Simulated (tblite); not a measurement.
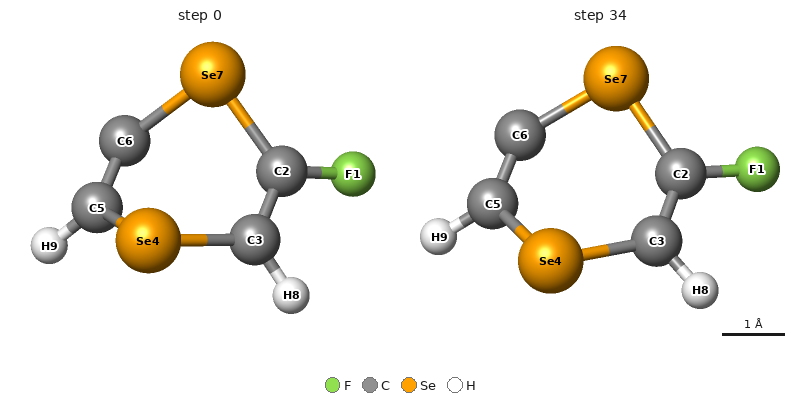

The structure of C₄H₂FSe₂ (multiplicity 2) before (left) and after (right) a relaxation, at one scale.

The picture is a ball-and-stick view, seen at a tilt.

Method: GFN2-xTB geometry optimisation, gas phase (tblite 0.8.0). 

Describe what moved and what it gained.

Over 34 geometry steps the energy falls by 0.427 eV. The largest move after the best rigid fit is that of Se4, 0.38 Å. Largest moves by element: Se 0.38 Å, H 0.25 Å, C 0.18 Å, F 0.18 Å. Near-neighbour distances that change, for instance: Se4–Se7 3.300 → 3.577 Å, C6–Se7 1.928 → 1.831 Å, Se4–C5 1.934 → 1.997 Å, C3–Se4 1.925 → 1.876 Å. Bond angles that change, for instance: C5–C6–Se7 121.1° → 131.9°, Se4–C5–H9 119.9° → 111.9°, F1–C2–Se7 119.7° → 113.1°.

Cost: the GFN2-xTB geometry optimisation behind this (9 atoms in its input) took 0.16 s of wall time on one thread of Arm Neoverse V2, with a peak memory of 0.18 GiB. The host was shared, so the time is rough.
